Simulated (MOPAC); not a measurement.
# C2H5BO2 (SMILES OC1(O)BC1) at MNDO

What is the vertical ionisation energy of C2H5BO2 at MNDO? 

The calculation is run with MOPAC 23.2.5.

5 further runs of the same task are left out: 5 set aside as unsound or not needed.

### 1 The molecule

The species is C2H5BO2 (10 atoms), meant as a singlet with charge 0. As SMILES, `OC1(O)BC1`. The shape was relaxed beforehand at MNDO. This is one conformer, not always the lowest.

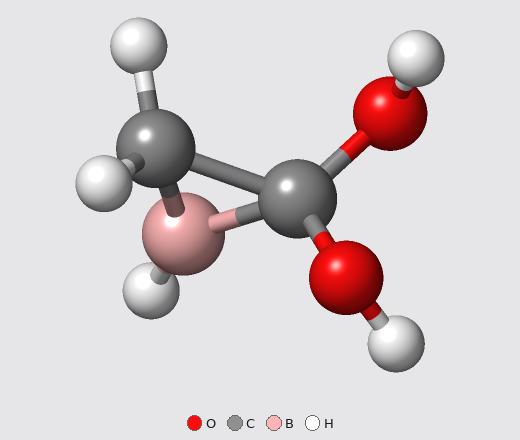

The structure, seen from a chosen angle (oxygen red, carbon grey, boron pink, hydrogen white).

### 2 Vibrational wavenumbers at MNDO

File job.mop:

```
MNDO THERMO FORCE SINGLET AUX(PRECISION=6) T=10M THREADS=1
MNDO frequencies
OC1(O)BC1
O     -0.803165 +1    -0.620379 +1    -1.301365 +1
C      0.114844 +1    -0.238590 +1    -0.334865 +1
O      1.354839 +1    -0.026756 +1    -0.925676 +1
B     -0.102617 +1    -0.612838 +1     1.176341 +1
C     -0.322471 +1     0.832969 +1     0.772329 +1
H     -0.946724 +1     0.057566 +1    -1.950329 +1
H      1.808341 +1    -0.846137 +1    -1.077339 +1
H     -0.053913 +1    -1.439249 +1     1.968349 +1
H     -1.331916 +1     1.259883 +1     0.690636 +1
H      0.396942 +1     1.618332 +1     1.044105 +1
```

Run with:

```console
mopac job.mop
```

job.out:

```text
MOPAC v23.2.5
MNDO CALCULATION RESULTS
[...]
           Empirical Formula: C2 H5 O2 B  =    10 atoms
      MOLECULAR POINT GROUP   :   C1
[...]
 DIPOLE           X         Y         Z       TOTAL
 POINT-CHG.     1.117    -1.454    -0.484     1.896
 HYBRID        -0.247     0.542     0.391     0.713
 SUM            0.870    -0.913    -0.092     1.264
          GRADIENT NORM =   0.14195
[...]
          ZERO POINT ENERGY      50.181 KCAL/MOL
[...]
 FREQUENCY           252.31         B  4 -- C  5         +21.7% (185.9%)      0.0%
[...]
 FREQUENCY           299.89         O  3 -- H  7         +52.5% ( 96.4%)      0.1%
[...]
 FREQUENCY          3320.82         C  5 -- H 10         +49.8% ( 72.7%)     97.6%
[...]
 FREQUENCY          3368.79         C  5 -- H  9         +50.2% ( 70.2%)     96.6%
[...]
 FREQUENCY          3975.84         O  1 -- H  6         +99.2% ( 99.8%)     99.9%
[...]
 FREQUENCY          3986.15         O  3 -- H  7         +99.2% ( 99.8%)     99.9%
[...]
   TEMP. (K)   PARTITION FUNCTION   H.O.F.    ENTHALPY  HEAT CAPACITY ENTROPY
                                   KCAL/MOL   CAL/MOLE    CAL/K/MOL  CAL/K/MOL
 298.00  VIB.     0.3455D+01                  1532.8730    13.1366     7.6077
         ROT.     0.6794D+05                   888.2803     2.9808    25.0913
         INT.     0.2347D+06                  2421.1533    16.1174    32.6990
         TRA.     0.5890D+27                  1480.4672     4.9680    38.7312
         TOT.                      -58.813    3901.6205    21.0854    71.4302
 200.00  VIB.     0.1628D+01                   509.5831     7.6561     3.5163
         ROT.     0.3736D+05                   596.1613     2.9808    23.9026
[...]
           FORCE CONSTANT IN CARTESIAN COORDINATES (Millidynes/A)
    ATOM   CHEMICAL       X               Y               Z
   NUMBER   SYMBOL  FORCE CONSTANT  FORCE CONSTANT  FORCE CONSTANT
      1       O       10.794520        2.807378        7.149842
      2       C       11.552599       12.387284        4.833312
      3       O        2.218876        9.784026        8.710022
      4       B        3.433036        5.326521        9.251821
      5       C        7.520721        5.685664       10.552412
      6       H        2.458513        1.600630        6.023213
      7       H        0.221562        2.421956        7.439826
      8       H        0.722515        1.449391        3.294349
      9       H        2.354617        2.393056        2.685708
     10       H        4.162248        1.253464        2.020250
[...]
 * JOB ENDED NORMALLY *
[...]
```

It took 0.16 s on 1 thread of Arm Neoverse N1, shared host.

### 3 The doublet cation: a single-point energy at MNDO

File run.mop:

```
MNDO DOUBLET CHARGE=1 DISP 1SCF AUX(PRECISION=9) THREADS=1


O     -0.803165 +1    -0.620379 +1    -1.301365 +1
C      0.114844 +1    -0.238590 +1    -0.334865 +1
O      1.354839 +1    -0.026756 +1    -0.925676 +1
B     -0.102617 +1    -0.612838 +1     1.176341 +1
C     -0.322471 +1     0.832969 +1     0.772329 +1
H     -0.946724 +1     0.057566 +1    -1.950329 +1
H      1.808341 +1    -0.846137 +1    -1.077339 +1
H     -0.053913 +1    -1.439249 +1     1.968349 +1
H     -1.331916 +1     1.259883 +1     0.690636 +1
H      0.396942 +1     1.618332 +1     1.044105 +1
```

Run with:

```console
mopac run.mop
```

run.out:

```text
MOPAC v23.2.5
MNDO CALCULATION RESULTS
[...]
           Empirical Formula: C2 H5 O2 B  =    10 atoms
      MOLECULAR POINT GROUP   :   C1
[...]
     SCF FIELD WAS ACHIEVED
[...]
                              SUM =        165.54094 KCAL/MOL = FINAL HEAT OF FORMATION
          TOTAL ENERGY            =      -1030.57474 EV
          ELECTRONIC ENERGY       =      -3132.70685 EV
          CORE-CORE REPULSION     =       2102.13211 EV
          COSMO AREA              =        109.15 SQUARE ANGSTROMS
          COSMO VOLUME            =         94.48 CUBIC ANGSTROMS
          IONIZATION POTENTIAL    =         17.255672 EV
          ALPHA SOMO LUMO (EV)    =        -17.256 -5.837
          BETA  SOMO LUMO (EV)    =        -17.405 -9.302
          NO. OF ALPHA ELECTRONS  =         14
          NO. OF BETA  ELECTRONS  =         13
          MOLECULAR WEIGHT        =         71.8703         POINT GROUP:  C1
[...]
                             CARTESIAN COORDINATES
   1    O       -0.803165000    -0.620379000    -1.301365000
   2    C        0.114844000    -0.238590000    -0.334865000
   3    O        1.354839000    -0.026756000    -0.925676000
   4    B       -0.102617000    -0.612838000     1.176341000
   5    C       -0.322471000     0.832969000     0.772329000
   6    H       -0.946724000     0.057566000    -1.950329000
   7    H        1.808341000    -0.846137000    -1.077339000
   8    H       -0.053913000    -1.439249000     1.968349000
   9    H       -1.331916000     1.259883000     0.690636000
  10    H        0.396942000     1.618332000     1.044105000
           Empirical Formula: C2 H5 O2 B  =    10 atoms
[...]
              NET ATOMIC CHARGES AND DIPOLE CONTRIBUTIONS
  ATOM NO.   TYPE          CHARGE      No. of ELECS.   s-Pop       p-Pop
    1          O          -0.235118        6.2351     1.81092     4.42420
    2          C           0.192046        3.8080     1.26738     2.54058
    3          O          -0.263021        6.2630     1.81298     4.45004
    4          B           0.339592        2.6604     1.26533     1.39507
    5          C          -0.031297        4.0313     1.25247     2.77882
    6          H           0.265822        0.7342     0.73418
    7          H           0.264265        0.7357     0.73574
    8          H           0.163237        0.8368     0.83676
    9          H           0.145598        0.8544     0.85440
   10          H           0.158876        0.8411     0.84112
 DIPOLE           X         Y         Z       TOTAL
 POINT-CHG.    -0.742    -0.010     4.233     4.298
 HYBRID         0.265     0.194    -1.297     1.337
 SUM           -0.478     0.184     2.936     2.981
[...]
                    (S**2)  =    0.753321
[...]
 * JOB ENDED NORMALLY *
[...]
```

Run time: 0.04 s. Hardware: 1 thread of Arm Neoverse N1, shared host.

### 4 Summary of results

At MNDO:

```
                                          quantity           value
                    run 2, MNDO: heat of formation  -58.8 kcal/mol
           run 2, MNDO: lowest harmonic wavenumber        252 cm⁻¹
          run 2, MNDO: highest harmonic wavenumber       3986 cm⁻¹
                    run 2, MNDO: zero-point energy    210.0 kJ/mol
                      doublet cation: total energy    -37.87292 Eh
        doublet cation: HOMO energy (over α and β)       -17.26 eV
        doublet cation: LUMO energy (over α and β)        -9.30 eV
                 doublet cation: heat of formation  165.5 kcal/mol
                              doublet cation: ⟨S²⟩           0.753
vertical ionisation energy (to the doublet cation)        9.729 eV
```

**Reading.** Removing an electron at fixed nuclei costs 9.73 eV (939 kJ/mol). All 24 modes (run 2, MNDO) are real, so the shape is a minimum at this level.
